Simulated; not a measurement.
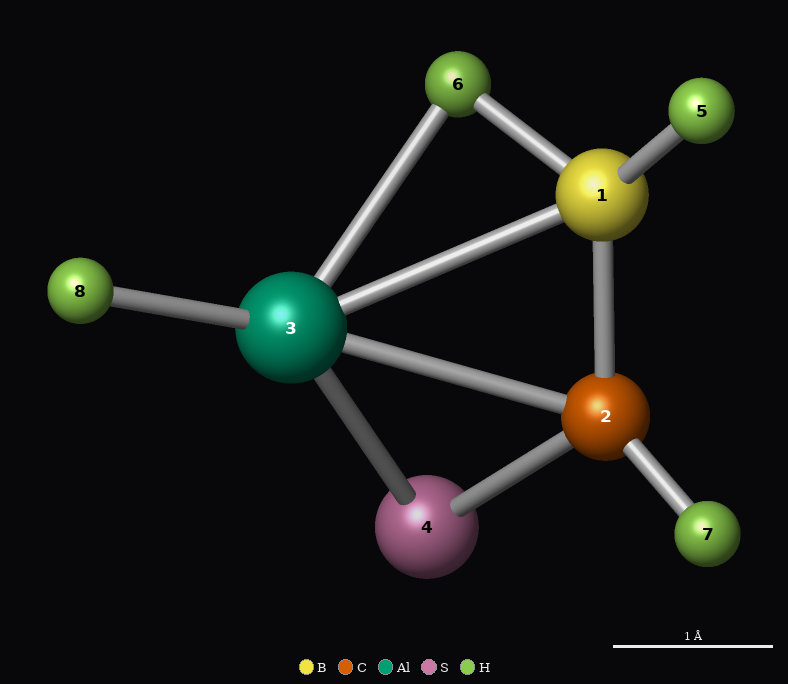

Numbered structure. The geometry was computed by an optimisation with PBE0-D4/def2-TZVP. No frequency run is at hand to confirm it as a minimum.

> What is the dihedral angle C2–B1–Al3–S4?

29° in size, that is syn (eclipsed).

Time and hardware: the PBE0-D4/def2-TZVP run behind this (8 atoms in its input) needed 24 s on 2 threads of Arm Neoverse V2. The host was shared, and the program was a development build.
